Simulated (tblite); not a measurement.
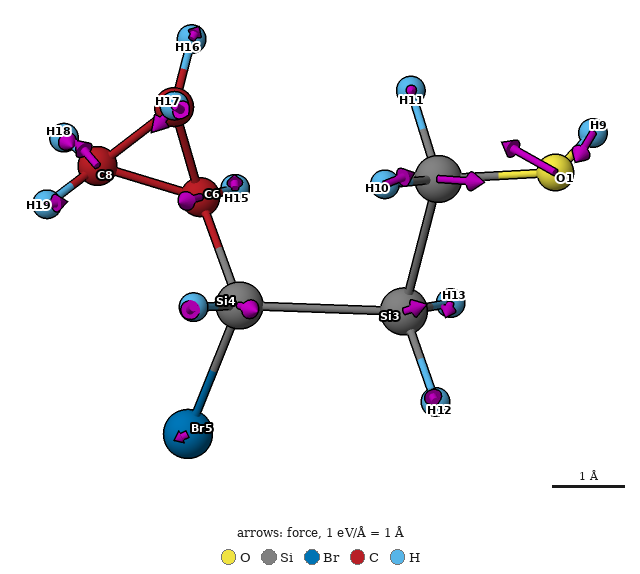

Starting geometry of C3H11BrOSi3 with the computed forces as purple arrows. The picture is a ball-and-stick view, seen at a tilt.

Method: GFN2-xTB geometry optimisation, gas phase in tblite 0.8.0. 

What follows when this structure is relaxed?

Answer. It isn't relaxed: the largest force vector, on the O atom, is 1.08 eV/Å. The final displacements have little in common with the starting forces (cosine between the two patterns 0.16). The energy falls by 0.248 eV in 184 geometry steps. The atom that moves furthest after the best rigid fit is an H atom (1.02 Å). Largest moves by element: H 1.02 Å, Br 1.01 Å, C 0.42 Å, Si 0.36 Å, O 0.33 Å. Some distances before and after: O–Si 1.671 → 1.624 Å, H–Si 1.494 → 1.459 Å, Br–Si 2.227 → 2.249 Å, Si–Si 2.304 → 2.321 Å. Among the angles between lasting bonds that change: Si–Si–Si 103.3° → 115.9°, O–Si–H 108.5° → 99.9°, Si–O–H 115.9° → 123.7°. Among other motions, torsion angles change about C–Si by about 45°, O–Si by about 35°, Si–Si by about 30°.

Time and hardware: the GFN2-xTB geometry optimisation behind this (19 atoms in its input) took 3.7 s (wall time) on one thread of Arm Neoverse N1, with a peak memory of 0.18 GiB. The host was shared with other jobs, which can slow a run.
